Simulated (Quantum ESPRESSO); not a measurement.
# Carriers in Ca2SeO (invented, started as CuAu-ordered zincblende)

Aim: where do the bands of Ca2SeO (invented, started as CuAu-ordered zincblende) have their extrema, how heavy are electrons and holes, and what Seebeck coefficient follows?

Method: DFT PBEsol, scalar-relativistic, plane waves, GBRV ultrasoft pseudopotentials, in Quantum ESPRESSO 7.5.

## 1. Set-up

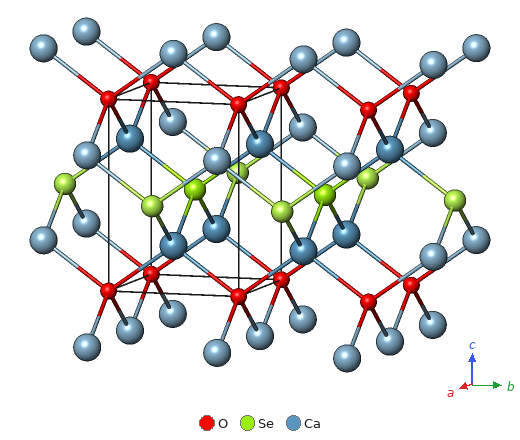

The starting structure, seen slightly off an axis (oxygen red, selenium green, calcium blue). 1×2×1 cells are drawn. Some periodic images of atoms are drawn too.

## 2. A first look on a coarse mesh

A coarse mesh with broad smearing shows cheaply whether there is a gap and how far the cell is from rest. The later settings follow from it.

probe.in

```
 &control
    calculation='scf',
    prefix='x',
    outdir='./tmp',
    pseudo_dir='./pseudo',
    tprnfor=.true.,
    tstress=.true.,
    verbosity='high',
 /
 &system
    ibrav=0,
    nat=4,
    ntyp=3,
    ecutwfc=45.0,
    ecutrho=270.0,
    occupations='smearing',
    smearing='gaussian',
    degauss=0.01,
 /
 &electrons
    conv_thr=1.0d-07,
    mixing_beta=0.7,
    electron_maxstep=100,
 /
ATOMIC_SPECIES
 O      15.9990  O.upf
 Se     78.9710  Se.upf
 Ca     40.0780  Ca.upf
CELL_PARAMETERS angstrom
     4.311100000    0.000000000    0.000000000
     0.000000000    4.311100000    0.000000000
     0.000000000    0.000000000    6.096820000
ATOMIC_POSITIONS crystal
 O      0.000000000   0.000000000   0.000000000
 Se     0.500000000   0.500000000   0.500000000
 Ca     0.000000000   0.500000000   0.250000000
 Ca     0.500000000   0.000000000   0.750000000
K_POINTS automatic
 4 4 4 0 0 0
```

Started as:

```console
$ OMP_NUM_THREADS=1 mpirun -n 4 pw.x -nk 4 -in probe.in > probe.out
```

What it wrote:

```text
Program PWSCF v.7.5

     This program is part of the open-source Quantum ESPRESSO suite
     for quantum simulation of materials; please cite
         "P. Giannozzi et al., J. Phys.:Condens. Matter 21 395502 (2009);
         "P. Giannozzi et al., J. Phys.:Condens. Matter 29 465901 (2017);
         "P. Giannozzi et al., J. Chem. Phys. 152 154105 (2020);
     in publications or presentations arising from this work. More details at

     Message from routine setup:
     using ibrav=0 with symmetry is DISCOURAGED, use correct ibrav instead

     G-vector sticks info
     --------------------
     sticks:   dense  smooth     PW     G-vecs:    dense   smooth      PW
     Sum        1433     949    293                57261    31237    5135

     Using Slab Decomposition

     bravais-lattice index     =            0
     lattice parameter (alat)  =       8.1468  a.u.
     unit-cell volume          =     764.6737 (a.u.)^3
     number of atoms/cell      =            4
     number of atomic types    =            3
     number of electrons       =        32.00
     number of Kohn-Sham states=           20
     kinetic-energy cutoff     =      45.0000  Ry
     charge density cutoff     =     270.0000  Ry
     scf convergence threshold =      1.0E-07
     mixing beta               =       0.7000
     number of iterations used =            8  plain     mixing
     Exchange-correlation= SLA  PW   PSX  PSC
                           (   1   4  10   8   0   0   0)

     celldm(1)=   8.146798  celldm(2)=   0.000000  celldm(3)=   0.000000
     celldm(4)=   0.000000  celldm(5)=   0.000000  celldm(6)=   0.000000

     crystal axes: (cart. coord. in units of alat)
               a(1) = (   1.000000   0.000000   0.000000 )
               a(2) = (   0.000000   1.000000   0.000000 )
               a(3) = (   0.000000   0.000000   1.414214 )

     reciprocal axes: (cart. coord. in units 2 pi/alat)
               b(1) = (  1.000000  0.000000  0.000000 )
               b(2) = (  0.000000  1.000000  0.000000 )
               b(3) = (  0.000000  0.000000  0.707106 )

     PseudoPot. # 1 for O  read from file:
     ./pseudo/O.upf
     Pseudo is Ultrasoft + core correction, Zval =  6.0
     Using radial grid of  737 points,  5 beta functions with:
                l(1) =   0
                l(2) =   0
                l(3) =   1
                l(4) =   1
                l(5) =   2
     Q(r) pseudized with  8 coefficients,  rinner =    0.900   0.900   0.900
                                                       0.900   0.900

     PseudoPot. # 2 for Se read from file:
     ./pseudo/Se.upf
     Pseudo is Ultrasoft + core correction, Zval =  6.0
     Using radial grid of  877 points,  6 beta functions with:
                l(1) =   0
                l(2) =   0
                l(3) =   1
                l(4) =   1
                l(5) =   2
                l(6) =   2
     Q(r) pseudized with  8 coefficients,  rinner =    1.300   1.300   1.300
                                                       1.300   1.300

     PseudoPot. # 3 for Ca read from file:
     ./pseudo/Ca.upf
     Pseudo is Ultrasoft + core correction, Zval = 10.0
     Using radial grid of  845 points,  6 beta functions with:
                l(1) =   0
                l(2) =   0
                l(3) =   1
                l(4) =   1
                l(5) =   2
                l(6) =   2
     Q(r) pseudized with  8 coefficients,  rinner =    1.500   1.500   1.500
                                                       1.500   1.500

     atomic species   valence    mass     pseudopotential
     O                 6.00    15.99900     O ( 1.00)
     Se                6.00    78.97100     Se( 1.00)
     Ca               10.00    40.07800     Ca( 1.00)

      8 Sym. Ops. (no inversion) found

                                    s                        frac. trans.

      isym =  1     identity

 cryst.   s( 1) = (     1          0          0      )
                  (     0          1          0      )
                  (     0          0          1      )

 cart.    s( 1) = (  1.0000000  0.0000000  0.0000000 )
                  (  0.0000000  1.0000000  0.0000000 )
                  (  0.0000000  0.0000000  1.0000000 )

      isym =  2     180 deg rotation - cart. axis [0,0,1]

 cryst.   s( 2) = (    -1          0          0      )
                  (     0         -1          0      )
                  (     0          0          1      )

 cart.    s( 2) = ( -1.0000000  0.0000000  0.0000000 )
                  (  0.0000000 -1.0000000  0.0000000 )
                  (  0.0000000  0.0000000  1.0000000 )

      isym =  3     180 deg rotation - cart. axis [1,1,0]

 cryst.   s( 3) = (     0          1          0      )
                  (     1          0          0      )
                  (     0          0         -1      )

 cart.    s( 3) = (  0.0000000  1.0000000  0.0000000 )
                  (  1.0000000  0.0000000  0.0000000 )
                  (  0.0000000  0.0000000 -1.0000000 )

      isym =  4     180 deg rotation - cart. axis [1,-1,0]

 cryst.   s( 4) = (     0         -1          0      )
                  (    -1          0          0      )
                  (     0          0         -1      )

 cart.    s( 4) = (  0.0000000 -1.0000000  0.0000000 )
                  ( -1.0000000  0.0000000  0.0000000 )
                  (  0.0000000  0.0000000 -1.0000000 )

      isym =  5     inv. 180 deg rotation - cart. axis [0,1,0]

 cryst.   s( 5) = (     1          0          0      )
[...]
cart.    s( 5) = (  1.0000000  0.0000000  0.0000000 )
[...]
isym =  6     inv. 180 deg rotation - cart. axis [1,0,0]

 cryst.   s( 6) = (    -1          0          0      )
[...]
cart.    s( 6) = ( -1.0000000  0.0000000  0.0000000 )
[...]
isym =  7     inv.  90 deg rotation - cart. axis [0,0,-1]

 cryst.   s( 7) = (     0          1          0      )
                  (    -1          0          0      )
                  (     0          0         -1      )

 cart.    s( 7) = (  0.0000000 -1.0000000  0.0000000 )
                  (  1.0000000  0.0000000  0.0000000 )
                  (  0.0000000  0.0000000 -1.0000000 )

      isym =  8     inv.  90 deg rotation - cart. axis [0,0,1]

 cryst.   s( 8) = (     0         -1          0      )
                  (     1          0          0      )
                  (     0          0         -1      )

 cart.    s( 8) = (  0.0000000  1.0000000  0.0000000 )
                  ( -1.0000000  0.0000000  0.0000000 )
[...]
occupation numbers
[...]
0.0000   0.0000   0.0000   0.0000

          k = 0.0000-0.5000 0.1768 (  3898 PWs)   bands (ev):

[...]
7.3163   7.6504   8.0360   8.2162

     occupation numbers
[...]
0.0000   0.0000   0.0000   0.0000

          k = 0.0000-0.5000-0.3536 (  3892 PWs)   bands (ev):

[...]
occupation numbers
[...]
k = 0.2500 0.2500 0.0000 (  3928 PWs)   bands (ev):

[...]
occupation numbers
[...]
k = 0.2500 0.2500 0.1768 (  3874 PWs)   bands (ev):

[...]
occupation numbers
[...]
k = 0.2500 0.2500-0.3536 (  3894 PWs)   bands (ev):

[...]
occupation numbers
[...]
k = 0.2500-0.5000 0.0000 (  3888 PWs)   bands (ev):

[...]
occupation numbers
[...]
k = 0.2500-0.5000 0.1768 (  3898 PWs)   bands (ev):

[...]
occupation numbers
[...]
k = 0.2500-0.5000-0.3536 (  3908 PWs)   bands (ev):

[...]
6.7386   7.1843   7.7921   8.1424

     occupation numbers
[...]
0.0000   0.0000   0.0000   0.0000

          k =-0.5000-0.5000 0.0000 (  3928 PWs)   bands (ev):

[...]
5.9409   6.5682   7.8905   7.8905

     occupation numbers
[...]
0.0000   0.0000   0.0000   0.0000

          k =-0.5000-0.5000 0.1768 (  3900 PWs)   bands (ev):

   -35.9468 -35.9468 -17.2619 -17.1712 -17.0693 -17.0693 -17.0346 -16.9832
   -10.8003  -7.8740   1.1990   1.1990   2.1883   2.9193   2.9193   3.1701
     5.9879   6.6902   7.7971   7.7971

     occupation numbers
     1.0000   1.0000   1.0000   1.0000   1.0000   1.0000   1.0000   1.0000
     1.0000   1.0000   1.0000   1.0000   1.0000   1.0000   1.0000   1.0000
     0.0000   0.0000   0.0000   0.0000

          k =-0.5000-0.5000-0.3536 (  3928 PWs)   bands (ev):

   -35.9468 -35.9468 -17.2549 -17.1783 -17.0695 -17.0695 -17.0250 -16.9928
   -10.8003  -7.8745   1.2924   1.2924   2.1593   2.7941   2.7941   3.1499
     6.0344   6.8124   7.7116   7.7116

     occupation numbers
     1.0000   1.0000   1.0000   1.0000   1.0000   1.0000   1.0000   1.0000
     1.0000   1.0000   1.0000   1.0000   1.0000   1.0000   1.0000   1.0000
     0.0000   0.0000   0.0000   0.0000

     the Fermi energy is     3.9478 ev

!    total energy              =    -225.60703057 Ry
     estimated scf accuracy    <       0.00000007 Ry
     smearing contrib. (-TS)   =      -0.00000000 Ry
     internal energy E=F+TS    =    -225.60703057 Ry

     The total energy is F=E-TS. E is the sum of the following terms:
     one-electron contribution =     -97.22104689 Ry
     hartree contribution      =      56.72837160 Ry
     xc contribution           =     -60.16793172 Ry
     ewald contribution        =    -124.94642357 Ry

     convergence has been achieved in  11 iterations

     Forces acting on atoms (cartesian axes, Ry/au):

     atom    1 type  1   force =     0.00000000    0.00000000    0.00000000
     atom    2 type  2   force =     0.00000000    0.00000000    0.00000000
     atom    3 type  3   force =     0.00000000    0.00000000   -0.11405438
     atom    4 type  3   force =     0.00000000    0.00000000    0.11405438
     The non-local contrib.  to forces
     atom    1 type  1   force =     0.00000000    0.00000000    0.00000000
     atom    2 type  2   force =     0.00000000    0.00000000    0.00000000
     atom    3 type  3   force =     0.00000000    0.00000000   -0.02337048
     atom    4 type  3   force =     0.00000000    0.00000000    0.02337048
     The ionic contribution  to forces
     atom    1 type  1   force =    -0.00000000   -0.00000000   -0.00000000
     atom    2 type  2   force =     0.00000000    0.00000000   -0.00000000
     atom    3 type  3   force =    -0.00000000    0.00000000   -0.00000000
     atom    4 type  3   force =    -0.00000000   -0.00000000    0.00000000
     The local contribution  to forces
     atom    1 type  1   force =     0.00000000   -0.00000000    0.00000000
     atom    2 type  2   force =    -0.00000000   -0.00000000    0.00000000
     atom    3 type  3   force =     0.00000000    0.00000000   -0.09236957
     atom    4 type  3   force =     0.00000000    0.00000000    0.09236957
     The core correction contribution to forces
[...]
The Hubbard contrib.    to forces
     atom    1 type  1   force =     0.00000000    0.00000000    0.00000000
     atom    2 type  2   force =     0.00000000    0.00000000    0.00000000
     atom    3 type  3   force =     0.00000000    0.00000000    0.00000000
     atom    4 type  3   force =     0.00000000    0.00000000    0.00000000
     The SCF correction term to forces
     atom    1 type  1   force =     0.00000000   -0.00000000   -0.00000000
     atom    2 type  2   force =     0.00000000   -0.00000000   -0.00000000
     atom    3 type  3   force =    -0.00000000   -0.00000000    0.00058437
     atom    4 type  3   force =    -0.00000000   -0.00000000   -0.00058437

     Total force =     0.161297     Total SCF correction =     0.000826

     Computing stress (Cartesian axis) and pressure

          total   stress  (Ry/bohr**3)                   (kbar)     P=      -22.46
  -0.00015084   0.00000000   0.00000000          -22.19        0.00        0.00
   0.00000000  -0.00015084   0.00000000            0.00      -22.19        0.00
   0.00000000   0.00000000  -0.00015641            0.00        0.00      -23.01

     kinetic stress (kbar)   7974.58     -0.00      0.00
                               -0.00   7974.58      0.00
                                0.00      0.00   7974.13

     local   stress (kbar)  -4440.93     -0.00      0.00
                               -0.00  -4440.93     -0.00
                                0.00     -0.00  -4440.65

     nonloc. stress (kbar)   3045.25     -0.00      0.00
                               -0.00   3045.25      0.00
                                0.00      0.00   3045.42

     hartree stress (kbar)   3637.97      0.00      0.00
                                0.00   3637.97     -0.00
                                0.00     -0.00   3637.26

     exc-cor stress (kbar)   3299.55     -0.00      0.00
                               -0.00   3299.55      0.00
                                0.00      0.00   3299.43

     corecor stress (kbar)  -5526.35      0.00      0.00
                                0.00  -5526.35      0.00
                                0.00      0.00  -5526.36

     ewald   stress (kbar)  -8012.24      0.00      0.00
                                0.00  -8012.24      0.00
                                0.00      0.00  -8012.24

     hubbard stress (kbar)      0.00      0.00      0.00
                                0.00      0.00      0.00
                                0.00      0.00      0.00

     DFT-D   stress (kbar)      0.00      0.00      0.00
[...]
XDM     stress (kbar)      0.00      0.00      0.00
[...]
dft-nl  stress (kbar)      0.00      0.00      0.00
                                0.00      0.00      0.00
                                0.00      0.00      0.00

     TS-vdW  stress (kbar)      0.00      0.00      0.00
                                0.00      0.00      0.00
                                0.00      0.00      0.00

     MDB     stress (kbar)      0.00      0.00      0.00
                                0.00      0.00      0.00
                                0.00      0.00      0.00

     3D-RISM stress (kbar)      0.00      0.00      0.00
                                0.00      0.00      0.00
                                0.00      0.00      0.00

     Writing all to output data dir ./tmp/x.save/ :
     XML data file, charge density, pseudopotentials, collected wavefunctions

   JOB DONE.
```

Elapsed: 16 s, on 4 MPI ranks of Intel Xeon Platinum 8375C at 2.90GHz (Ice Lake), shared host; peak memory 0.15 GiB.

A gap read on the k-mesh alone can miss the band edges.

Numbers from this step:

* free energy: -3069.5400 eV
* energy per atom: -767.3850 eV
* volume per atom: 28.33 Å³
* pressure: -2.246 GPa
* gap on the ground-state mesh: 2.179 eV

Force by atom:

```
atom  x (eV/Å)  y (eV/Å)  z (eV/Å)  size
  O1      0.00      0.00      0.00  0.00
 Se2      0.00      0.00      0.00  0.00
 Ca3      0.00      0.00     -2.93  2.93
 Ca4      0.00      0.00      2.93  2.93
```

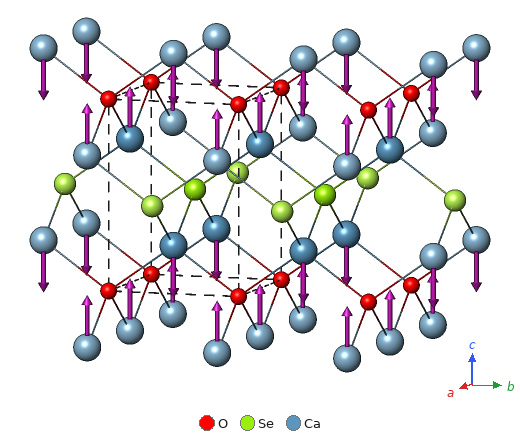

Force as arrows, the longest 2.93 eV/Å. 1×2×1 cells are drawn. Some periodic images of atoms are drawn too.

The cell starts stretched (-2.2 GPa), and the mesh shows a gap of 2.18 eV.

(Continued in part 2 of 7.)

[Launcher and loader lines and one remark on files are left out of these logs.]

[Logs are printed without paths, hosts, clocks, repeated set-up lines and the standing remarks that a program may print on its own settings, such as how far it seeks lower states.]

[Hosts, paths, dates, database ids (printed as entryN), source tags and the programs' standing remarks are cut or masked in the printed files.]
